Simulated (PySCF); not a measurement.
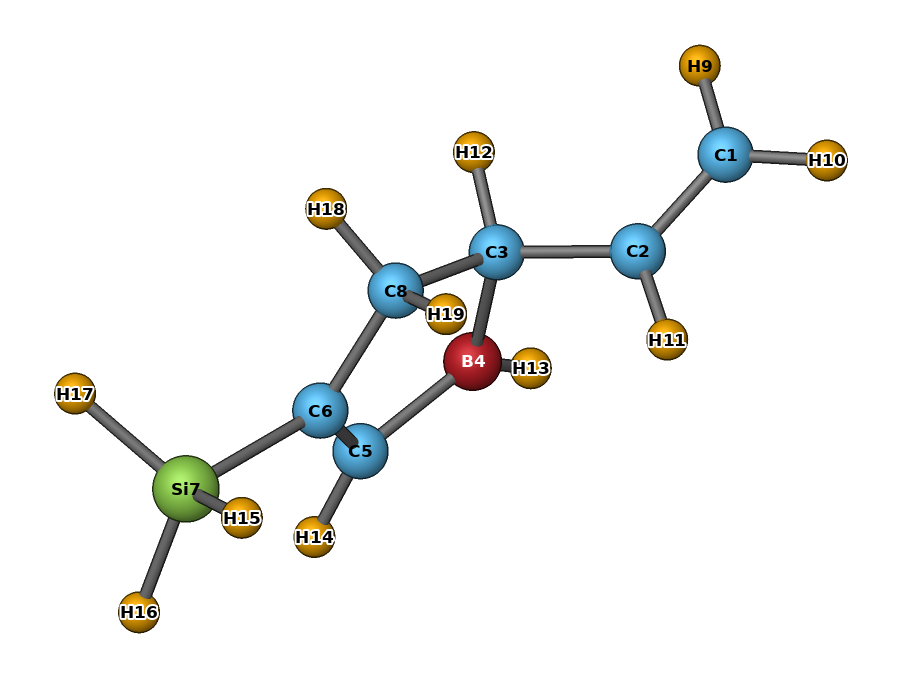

The questions are on isotropic NMR shieldings of the C atoms. The geometry was computed by an optimisation with GFN2-xTB. No frequency run is at hand to confirm it as a minimum. Method: GIAO PBE0/pcSseg-1 NMR shielding, non-relativistic, gas phase (PySCF 2.14.0).

Which C atom is the most shielded (lowest chemical shift)?

Answer. C3 (132.7 ppm).

Which C atom is the least shielded (highest chemical shift)?

Answer. C6 (−19.6 ppm).

How wide is the range of C shifts?

Answer. 152.3 ppm.

List the isotropic NMR shieldings of the C atoms.

```csv
atom,σ (ppm)
C1,67.3
C2,40.1
C3,132.7
C5,23.2
C6,−19.6
C8,131.9
```

The geometry is semi-empirical. Around B, Si such bond lengths and angles can be off by a tenth of an ångström or more and by several degrees, and values that hang on the shape move with them.

Cost: the PBE0/pcSseg-1 NMR shielding run behind this (19 atoms in its input) took 79 s (wall time) on one thread of Arm Neoverse N1, with a peak memory of 0.88 GiB. The host was shared, so the time is rough.
